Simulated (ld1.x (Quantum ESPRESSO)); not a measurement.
# Germanium: generating and testing a PAW potential

Task: generate the file, and judge it by its errors in other configurations, its logarithmic derivatives, its ghosts and its cutoff.

The numbers are computed with ld1.x (Quantum ESPRESSO) 7.5 (PBE, scalar-relativistic, spin-unpolarised reference atom).

**1. The design**

Typed settings, in words:

```json
{"element": "germanium (Ge, Z = 32)", "type": "PAW", "frozen core": "[Ne]", "valence charge": "22", "reference configuration": "3s2 3p6 3d10 4s2 4p2", "partial waves": "3s (bound): rcut 0.90, rcutus 0.95 bohr; 4s (bound): rcut 0.90, rcutus 0.95 bohr; 3p (bound): rcut 0.90, rcutus 1.05 bohr; 4p (bound): rcut 0.90, rcutus 1.05 bohr; 3d (bound): rcut 0.85, rcutus 1.10 bohr; 3d channel at 0.05 Ry: rcut 0.85, rcutus 1.10 bohr", "local potential": "all-electron potential smoothed inside 1.05 bohr (lloc = -1)", "core correction": "Bessel-smoothed model core inside 0.70 bohr", "augmentation charge": "BESSEL, radius 0.65 bohr"}
```

The nodes and maxima of the atom's own shells, from an earlier all-electron run, set the scale for the radii.

All-electron outer shells of the reference configuration (PBE, scalar-relativistic, ld1.x):

```json
{"shell": "2s", "level (eV)": "-1371.79", "outermost node (bohr)": "0.06", "outermost maximum (bohr)": "0.18"}
{"shell": "2p", "level (eV)": "-1198.71", "outermost node (bohr)": "–", "outermost maximum (bohr)": "0.14"}
{"shell": "3s", "level (eV)": "-168.49", "outermost node (bohr)": "0.26", "outermost maximum (bohr)": "0.54"}
{"shell": "3p", "level (eV)": "-115.62", "outermost node (bohr)": "0.23", "outermost maximum (bohr)": "0.54"}
{"shell": "3d", "level (eV)": "-29.31", "outermost node (bohr)": "–", "outermost maximum (bohr)": "0.50"}
{"shell": "4s", "level (eV)": "-11.73", "outermost node (bohr)": "0.77", "outermost maximum (bohr)": "1.75"}
{"shell": "4p", "level (eV)": "-3.90", "outermost node (bohr)": "0.82", "outermost maximum (bohr)": "2.22"}
```

**2. The generation run**

Ge.in reads:

```
 &input
   title='Ge', zed=32., rel=1, dft='PBE', iswitch=3,
   config='[Ar] 3d10 4s2 4p2',
   nld=3, rlderiv=1.20, eminld=-14.0, emaxld=5.0, deld=0.04
 /
 &inputp
   pseudotype=3, lpaw=.true., tm=.true., lloc=-1, rcloc=1.05,
   nlcc=.true., new_core_ps=.true., rcore=0.70,
   which_augfun='BESSEL', rmatch_augfun=0.65,
   file_pseudopw='Ge.UPF', file_wfcaegen='ae.wfc', file_wfcncgen='nc.wfc', file_beta='beta', file_chi='chi', file_wfcusgen='us.wfc'
 /
6
3S  1  0   2.00   0.00  0.90  0.95  0.0
4S  2  0   2.00   0.00  0.90  0.95  0.0
3P  2  1   6.00   0.00  0.90  1.05  0.0
4P  3  1   2.00   0.00  0.90  1.05  0.0
3D  3  2  10.00   0.00  0.85  1.10  0.0
3D  3  2   0.00   0.05  0.85  1.10  0.0
 &test
   configts(1)='3s2 3p6 3d10 4s2 4p2'
 /
```

On the command line:

```
$ ld1.x < Ge.in > Ge.out
```

What the program wrote to Ge.out (without the banner and most projector matrices):

```text
     Program LD1 v.7.5
     --------------------------- All-electron run ----------------------------

     Ge
     scalar relativistic calculation

     atomic number is 32.00
     dft =PBE   lsd =0 sic =0 latt =0  beta=0.20 tr2=1.0E-14
     Exchange-correlation= PBE
                           (   1   4   3   4   0   0   0)
     mesh =1207 r(mesh) = 100.41023 a.u. xmin = -7.00 dx = 0.01250
     1 Ry =  13.60569312 eV, c = 137.03599908

     n l     nl                  e(Ry)          e(Ha)          e(eV)
     1 0     1S 1( 2.00)      -805.6314      -402.8157    -10961.1741
     2 0     2S 1( 2.00)      -100.8250       -50.4125     -1371.7939
     2 1     2P 1( 6.00)       -88.1036       -44.0518     -1198.7111
     3 0     3S 1( 2.00)       -12.3839        -6.1919      -168.4909
     3 1     3P 1( 6.00)        -8.4979        -4.2490      -115.6205
     3 2     3D 1(10.00)        -2.1543        -1.0772       -29.3109
     4 0     4S 1( 2.00)        -0.8622        -0.4311       -11.7311
     4 1     4P 1( 2.00)        -0.2863        -0.1431        -3.8953

     final scf error:  3.0E-15 reached in  36 iterations

     Etot =   -4197.669992 Ry,   -2098.834996 Ha,  -57112.209742 eV

     Ekin =    4273.695468 Ry,    2136.847734 Ha,   58146.589038 eV
     Encl =  -10116.689522 Ry,   -5058.344761 Ha, -137644.573051 eV
     Eh   =    1804.321722 Ry,     902.160861 Ha,   24549.047641 eV
     Exc  =    -158.997660 Ry,     -79.498830 Ha,   -2163.273369 eV

     normalization and overlap integrals

     s(1S/1S) =  1.000000  <r> =   0.0470  <r2> =    0.0030  r(max) =   0.0309
     s(2S/2S) =  1.000000  <r> =   0.2100  <r2> =    0.0520  r(max) =   0.1754
     s(2P/2P) =  1.000000  <r> =   0.1837  <r2> =    0.0414  r(max) =   0.1418
     s(3S/3S) =  1.000000  <r> =   0.6242  <r2> =    0.4495  r(max) =   0.5402
     s(3P/3P) =  1.000000  <r> =   0.6470  <r2> =    0.4929  r(max) =   0.5402
     s(3D/3D) =  1.000000  <r> =   0.7365  <r2> =    0.6969  r(max) =   0.5012
     s(4S/4S) =  1.000000  <r> =   2.1162  <r2> =    5.1841  r(max) =   1.7494
     s(4P/4P) =  1.000000  <r> =   2.8993  <r2> =   10.0650  r(max) =   2.2184

     ------------------------ End of All-electron run ------------------------

     --------------------- Generating PAW atomic setup --------------------

      Generating local potential from pseudized AE potential:
      Matching radius rcloc =   1.0500

      Local pseudo, rcloc= 1.061 Estimated cut-off energy=    21.90 Ry

      Computing core charge for nlcc:

       r > 0.70 : true rho core
      Core charge pseudized with two Bessel functions
      Integrated core pseudo-charge :   0.17
      Wfc-us  3S rcutus= 0.960  Estimated cut-off energy=    57.76 Ry
      Wfc-us  4S rcutus= 0.960  Estimated cut-off energy=   115.74 Ry
      Wfc-us  3P rcutus= 1.061  Estimated cut-off energy=    74.92 Ry
      Wfc-us  4P rcutus= 1.061  Estimated cut-off energy=   140.25 Ry
      Wfc-us  3D rcutus= 1.088  Estimated cut-off energy=    98.92 Ry
      Wfc-us  3D rcutus= 1.088  Estimated cut-off energy=   139.26 Ry

     Required augmentation: BESSEL   radius:    0.650000
     Suggested rho cutoff for augmentation: 233.80 Ry

     Estimated PAW energy = -691.861470 Ryd

     The PAW screened D coefficients
     7.36328     3.35563     0.00000     0.00000     0.00000     0.00000
     3.35563     1.08177     0.00000     0.00000     0.00000     0.00000
     0.00000     0.00000    -5.26438    -0.38492     0.00000     0.00000
     0.00000     0.00000    -0.38492    -0.59912     0.00000     0.00000
     0.00000     0.00000     0.00000     0.00000    -3.95733    -2.20561
     0.00000     0.00000     0.00000     0.00000    -2.20561    -1.30158

     The PAW descreened D coefficients (US)
    -2.23565    -1.55365     0.00000     0.00000     0.00000     0.00000
    -1.55365    -1.11135     0.00000     0.00000     0.00000     0.00000
     0.00000     0.00000     4.11149    -2.35018     0.00000     0.00000
     0.00000     0.00000    -2.35018    -2.36628     0.00000     0.00000
     0.00000     0.00000     0.00000     0.00000    11.03454     6.59487
     0.00000     0.00000     0.00000     0.00000     6.59487     3.90820

     ------------------- End of pseudopotential generation -------------------

     [... the all-electron block is printed once more ...]


     Computing logarithmic derivative in   1.19487
     Computing logarithmic derivative in   1.19487
     Computing the partial wave expansion
     R is outside the sphere for l=    0 j= 0.00
     R is outside the sphere for l=    0 j= 0.00
     R is outside the sphere for l=    1 j= 0.00
     R is outside the sphere for l=    1 j= 0.00
     R is outside the sphere for l=    2 j= 0.00
     R is outside the sphere for l=    2 j= 0.00

     ---------------------- Testing the pseudopotential ----------------------

     Ge
     scalar relativistic calculation

     atomic number is 32.00   valence charge is 22.00
     dft = SLA  PW   PBX  PBC   lsd =0 sic =0 latt =0  beta=0.20 tr2=1.0E-14
     mesh =1207 r(mesh) = 100.41023 xmin = -7.00 dx = 0.01250

     n l     nl             e AE (Ry)        e PS (Ry)    De AE-PS (Ry)
     1 0     3S   1( 2.00)      -12.38385      -12.38366       -0.00019
     2 1     3P   1( 6.00)       -8.49795       -8.49779       -0.00015
     3 2     3D   1(10.00)       -2.15431       -2.15420       -0.00012
     2 0     4S   1( 2.00)       -0.86222       -0.86220       -0.00003
     3 1     4P   1( 2.00)       -0.28630       -0.28628       -0.00002

     eps = 7.7E-15  iter =  8

     Etot =   -4197.669992 Ry,   -2098.834996 Ha,  -57112.209742 eV
     Etotps =  -691.861470 Ry,    -345.930735 Ha,   -9413.254851 eV

     Ekin =     647.295245 Ry,     323.647623 Ha,    8806.900466 eV
     Encl =   -1684.312694 Ry,    -842.156347 Ha,  -22916.241639 eV
     Ehrt =     504.154408 Ry,     252.077204 Ha,    6859.370158 eV
     Ecxc =    -158.998429 Ry,     -79.499215 Ha,   -2163.283836 eV
     (Ecc =      -0.214278 Ry,      -0.107139 Ha,      -2.915398 eV)

     ---------------------- End of pseudopotential test ----------------------
```

It took 5.5 s on 1 thread of Intel Xeon Platinum 8259CL at 2.50GHz, shared host. This counts the later configuration tests of the new file too.

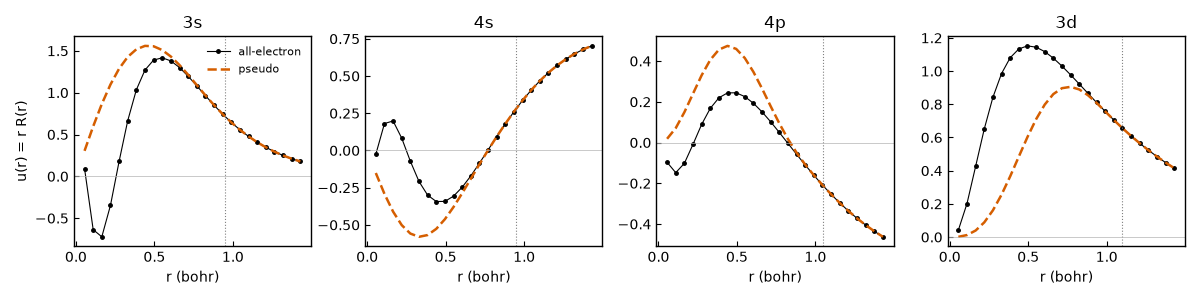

Bound waves of the atom and their pseudo partners (3s, 4s, 4p, 3d), with the matching radii dotted. The curves join 26 sampled radii, too few to resolve the innermost nodes.

**3. Transferability test**

Ge.test.in reads:

```
 &input
   title='Ge', zed=32., rel=1, dft='PBE', iswitch=2,
   config='[Ar] 3d10 4s2 4p2'
 /
 &test
   file_pseudo='Ge.UPF', nconf=8,
   configts(1)='3s2 3p6 3d10 4s2 4p2',
   configts(2)='3s2 3p6 3d10 4s2 4p1',
   configts(3)='3s2 3p6 3d10 4s2 4p0',
   configts(4)='3s2 3p6 3d10 4s1 4p0',
   configts(5)='3s1 3p6 3d10 4s2 4p2',
   configts(6)='3s2 3p6 3d9 4s2 4p2',
   configts(7)='3s2 3p6 3d10 4s2 4p1.5',
   configts(8)='3s2 3p6 3d10 4s1 4p3'
 /
```

On the command line:

```
$ ld1.x < Ge.test.in > Ge.test.out
```

Ge.test.out, the pseudopotential blocks, each with the warnings that came before it:

```text
     ---------------------- Testing the pseudopotential ----------------------

     Ge
     scalar relativistic calculation

     atomic number is 32.00   valence charge is 22.00
     dft =SLA  PW   PBX  PBC   lsd =0 sic =0 latt =0  beta=0.20 tr2=1.0E-14
     mesh =1207 r(mesh) = 100.41023 xmin = -7.00 dx = 0.01250

     n l     nl             e AE (Ry)        e PS (Ry)    De AE-PS (Ry)
     1 0     3S   1( 2.00)      -12.38385      -12.38366       -0.00019
     2 1     3P   1( 6.00)       -8.49795       -8.49779       -0.00015
     3 2     3D   1(10.00)       -2.15431       -2.15420       -0.00012
     2 0     4S   1( 2.00)       -0.86222       -0.86220       -0.00003
     3 1     4P   1( 2.00)       -0.28630       -0.28628       -0.00002

     eps = 7.7E-15  iter =  8

     Etot =   -4197.669992 Ry,   -2098.834996 Ha,  -57112.209742 eV
     Etotps =  -691.861470 Ry,    -345.930735 Ha,   -9413.254851 eV

     Ekin =     647.295245 Ry,     323.647623 Ha,    8806.900466 eV
     Encl =   -1684.312694 Ry,    -842.156347 Ha,  -22916.241639 eV
     Ehrt =     504.154408 Ry,     252.077204 Ha,    6859.370158 eV
     Ecxc =    -158.998429 Ry,     -79.499215 Ha,   -2163.283836 eV
     (Ecc =      -0.214278 Ry,      -0.107139 Ha,      -2.915398 eV)

     ---------------------- End of pseudopotential test ----------------------

     ---------------------- Testing the pseudopotential ----------------------

     Ge
     [...]
     n l     nl             e AE (Ry)        e PS (Ry)    De AE-PS (Ry)
     1 0     3S   1( 2.00)      -13.04723      -13.04699       -0.00024
     2 1     3P   1( 6.00)       -9.16139       -9.16129       -0.00010
     3 2     3D   1(10.00)       -2.81637       -2.81637       -0.00000
     2 0     4S   1( 2.00)       -1.45956       -1.45953       -0.00004
     3 1     4P   1( 1.00)       -0.82628       -0.82622       -0.00006

     eps = 7.1E-15  iter = 11

     Etot =   -4197.122869 Ry,   -2098.561434 Ha,  -57104.765750 eV
     Etotps =  -691.314307 Ry,    -345.657154 Ha,   -9405.810317 eV
     dEtot_ae =       0.547123 Ry
     dEtot_ps =       0.547163 Ry,   Delta E=      -0.000040 Ry

     [...]
     ---------------------- End of pseudopotential test ----------------------

     ---------------------- Testing the pseudopotential ----------------------

     Ge
     [...]
     n l     nl             e AE (Ry)        e PS (Ry)    De AE-PS (Ry)
     1 0     3S   1( 2.00)      -13.85029      -13.84997       -0.00031
     2 1     3P   1( 6.00)       -9.96437       -9.96441        0.00004
     3 2     3D   1(10.00)       -3.61570       -3.61595        0.00025
     2 0     4S   1( 2.00)       -2.14976       -2.14971       -0.00006
     3 1     4P   1( 0.00)       -1.45571       -1.45552       -0.00019

     eps = 8.3E-15  iter = 12

     Etot =   -4195.988126 Ry,   -2097.994063 Ha,  -57089.326796 eV
     Etotps =  -690.179518 Ry,    -345.089759 Ha,   -9390.370722 eV
     dEtot_ae =       1.681865 Ry
     dEtot_ps =       1.681952 Ry,   Delta E=      -0.000087 Ry

     [...]
     ---------------------- End of pseudopotential test ----------------------

     ---------------------- Testing the pseudopotential ----------------------

     Ge
     [...]
     n l     nl             e AE (Ry)        e PS (Ry)    De AE-PS (Ry)
     1 0     3S   1( 2.00)      -14.88343      -14.88321       -0.00022
     2 1     3P   1( 6.00)      -10.99652      -10.99669        0.00017
     3 2     3D   1(10.00)       -4.63739       -4.63772        0.00032
     2 0     4S   1( 1.00)       -2.97339       -2.97336       -0.00003
     3 1     4P   1( 0.00)       -2.20993       -2.20972       -0.00021

     eps = 6.4E-15  iter = 12

     Etot =   -4193.431031 Ry,   -2096.715516 Ha,  -57054.535744 eV
     Etotps =  -687.622180 Ry,    -343.811090 Ha,   -9355.576370 eV
     dEtot_ae =       4.238961 Ry
     dEtot_ps =       4.239290 Ry,   Delta E=      -0.000329 Ry

     [...]
     ---------------------- End of pseudopotential test ----------------------

     Warning: n=3, l=2 expected 0 nodes, found 1
     ---------------------- Testing the pseudopotential ----------------------

     Ge
     [...]
     n l     nl             e AE (Ry)        e PS (Ry)    De AE-PS (Ry)
     1 0     3S   1( 1.00)      -13.94586      -13.94573       -0.00013
     2 1     3P   1( 6.00)      -10.04266      -10.04250       -0.00016
     3 2     3D   1(10.00)       -3.63876       -3.63803       -0.00073
     2 0     4S   1( 2.00)       -1.67698       -1.67663       -0.00036
     3 1     4P   1( 2.00)       -0.97103       -0.97114        0.00011

     eps = 5.4E-15  iter = 17

     Etot =   -4184.529428 Ry,   -2092.264714 Ha,  -56933.423262 eV
     Etotps =  -678.717543 Ry,    -339.358772 Ha,   -9234.422614 eV
     dEtot_ae =      13.140564 Ry
     dEtot_ps =      13.143927 Ry,   Delta E=      -0.003363 Ry

     [...]
     ---------------------- End of pseudopotential test ----------------------

     ---------------------- Testing the pseudopotential ----------------------

     Ge
     [...]
     n l     nl             e AE (Ry)        e PS (Ry)    De AE-PS (Ry)
     1 0     3S   1( 2.00)      -13.87318      -13.87216       -0.00102
     2 1     3P   1( 6.00)       -9.96991       -9.96764       -0.00226
     3 2     3D   1( 9.00)       -3.58009       -3.57710       -0.00300
     2 0     4S   1( 2.00)       -1.67091       -1.67013       -0.00078
     3 1     4P   1( 2.00)       -0.96867       -0.96913        0.00045

     eps = 3.5E-15  iter = 15

     Etot =   -4194.826643 Ry,   -2097.413321 Ha,  -57073.524006 eV
     Etotps =  -689.018884 Ry,    -344.509442 Ha,   -9374.579498 eV
     dEtot_ae =       2.843349 Ry
     dEtot_ps =       2.842586 Ry,   Delta E=       0.000763 Ry

     [...]
     ---------------------- End of pseudopotential test ----------------------

     ---------------------- Testing the pseudopotential ----------------------

     Ge
     [...]
     n l     nl             e AE (Ry)        e PS (Ry)    De AE-PS (Ry)
     1 0     3S   1( 2.00)      -12.69522      -12.69501       -0.00021
     2 1     3P   1( 6.00)       -8.80936       -8.80922       -0.00014
     3 2     3D   1(10.00)       -2.46527       -2.46519       -0.00008
     2 0     4S   1( 2.00)       -1.14653       -1.14650       -0.00003
     3 1     4P   1( 1.50)       -0.54268       -0.54264       -0.00004

     eps = 1.6E-15  iter = 10

     Etot =   -4197.464058 Ry,   -2098.732029 Ha,  -57109.407861 eV
     Etotps =  -691.655517 Ry,    -345.827759 Ha,   -9410.452717 eV
     dEtot_ae =       0.205934 Ry
     dEtot_ps =       0.205953 Ry,   Delta E=      -0.000019 Ry

     [...]
     ---------------------- End of pseudopotential test ----------------------

     ---------------------- Testing the pseudopotential ----------------------

     Ge
     [...]
     n l     nl             e AE (Ry)        e PS (Ry)    De AE-PS (Ry)
     1 0     3S   1( 2.00)      -12.51566      -12.51540       -0.00026
     2 1     3P   1( 6.00)       -8.62938       -8.62895       -0.00043
     3 2     3D   1(10.00)       -2.28210       -2.28156       -0.00054
     2 0     4S   1( 1.00)       -0.93246       -0.93237       -0.00008
     3 1     4P   1( 3.00)       -0.33685       -0.33684       -0.00001

     eps = 6.2E-15  iter = 12

     Etot =   -4197.084042 Ry,   -2098.542021 Ha,  -57104.237489 eV
     Etotps =  -691.275508 Ry,    -345.637754 Ha,   -9405.282431 eV
     dEtot_ae =       0.585950 Ry
     dEtot_ps =       0.585962 Ry,   Delta E=      -0.000012 Ry

     [...]
     ---------------------- End of pseudopotential test ----------------------
```

The tests as a table, with energies relative to 3s2 3p6 3d10 4s2 4p2. A star marks tests that logged a warning.

| valence configuration | charge | ΔE all-electron (eV) | error AE − PS (meV) |
| --- | --- | --- | --- |
| 3s2 3p6 3d10 4s2 4p1 | +1 | 7.444 | -0.5 |
| 3s2 3p6 3d10 4s2 4p0 | +2 | 22.883 | -1.2 |
| 3s2 3p6 3d10 4s1 4p0 | +3 | 57.674 | -4.5 |
| 3s1 3p6 3d10 4s2 4p2 * | +1 | 178.786 | -46 |
| 3s2 3p6 3d9 4s2 4p2 | +1 | 38.686 | +10 |
| 3s2 3p6 3d10 4s2 4p1.5 | +0.5 | 2.802 | -0.3 |
| 3s2 3p6 3d10 4s1 4p3 | 0 | 7.972 | -0.2 |

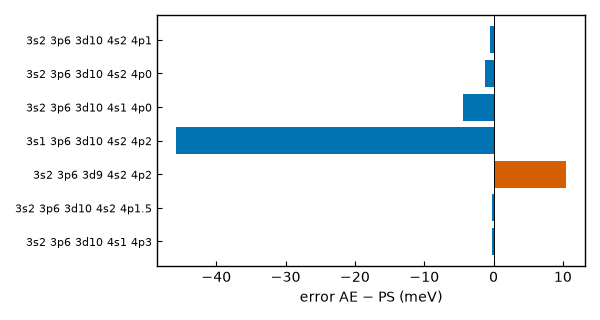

Error of the potential in each test configuration.

**4. Does it scatter like the atom?**

Taken from the files of the generation run. The phase is arctan(r·u′/u) with u = r·R, unwrapped, with energies in Ry. A pole is an energy at which the radial function vanishes at the test radius. The pseudo phase is shifted by a multiple of π to meet the all-electron one at the reference energy. Levels narrower than the energy grid can be missing from the poles. Left out: s, where the overlap operator is not positive , so their phases aren't trusted. The last column is the largest difference on the grid between −1 and +1 Ry.

```tsv
channel	radius (bohr)	reference (Ry)	poles AE	poles PS	window around the reference with phases within 0.05 rad (Ry)	largest difference near zero (rad)
p	1.20	-0.29	-7.39	-7.39	the whole range	0.000
d	1.20	-2.15	-0.63	-0.63	the whole range	0.000
```

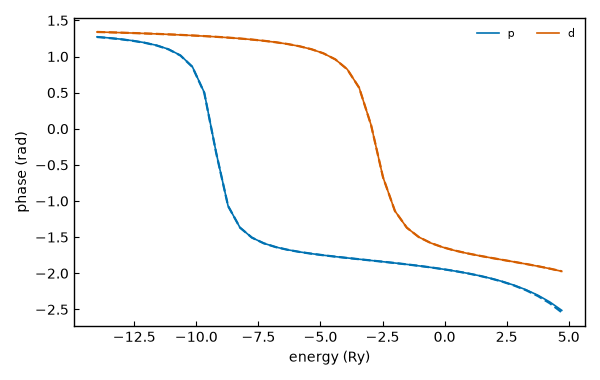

Phases by channel: all-electron solid, pseudo dashed.

**5. Plane-wave convergence, by spherical Bessel functions**

A separate test, outside the generator: the pseudo-atom's Hamiltonian at the reference potential is diagonalised in spherical Bessel functions j_l(qr) that vanish at 20 bohr, with q² up to the cutoff.

No cutoffs are read. The overlap operator is not positive in s (lowest eigenvalue -0.103), so the test is not defined there. The ghost test is not conclusive.

**6. Summary of results**

| quantity | value |
| --- | --- |
| cutoffs | not determined |
| bound ghosts | not determined |
| largest test error (AE − PS) | -46 meV, for 3s1 3p6 3d10 4s2 4p2 (this test logged a warning) |
| largest phase difference near zero energy, channels read | 0.000 rad |
| lowest eigenvalue of the overlap (Bessel basis) | -0.103 (s) |

**Reading.** The overlap operator is not positive definite in s, so a plane-wave run would break down once the basis is large enough. The worst unpolarised test, 3s1 3p6 3d10 4s2 4p2, is off by 46 meV on 178.8 eV; by total energies transferability rates as fair. That test lies far up in energy; among those under 40 eV, nearer to bonding, the largest error is 10 meV. No cutoffs are read. Ghosts could not be judged. Near zero energy the phases of the channels with partial waves that could be evaluated agree within 0.001 rad.
